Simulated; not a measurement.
# ZrSeS: zone-centre modes as displacements

A single layer of ZrSeS with a hexagonal cell, 3.0 Å from its lowest to its highest nuclei, a = 3.656 Å in the plane. Drawn are two of the zone-centre modes. The arrows give direction and relative size of each atom's displacement. Modes computed with LDA by linear response (a plane-wave cutoff of 420 eV and 12 × 12 × 1 k-points).

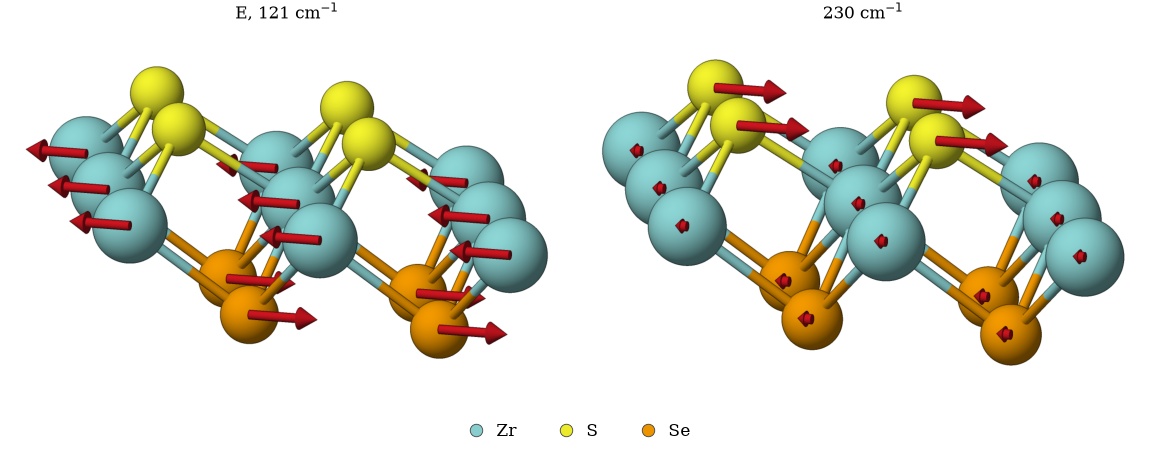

- The E mode at 121 cm⁻¹ is twofold, so the motion can also point elsewhere; in it Se has 52 % of the kinetic energy. It is active in infrared absorption and Raman scattering.
- The mode at 230 cm⁻¹ is twofold, so the motion can also point elsewhere; in it S has 84 % of the kinetic energy. It is active in infrared absorption and Raman scattering.

Cost of the run (DFPT phonons and Raman tensors, LDA, ZrSeS, 3 atoms, k-mesh 12×12×1, cutoff 420 eV): 8.6 min of wall time on 8 threads of Arm Neoverse V1, shared host.
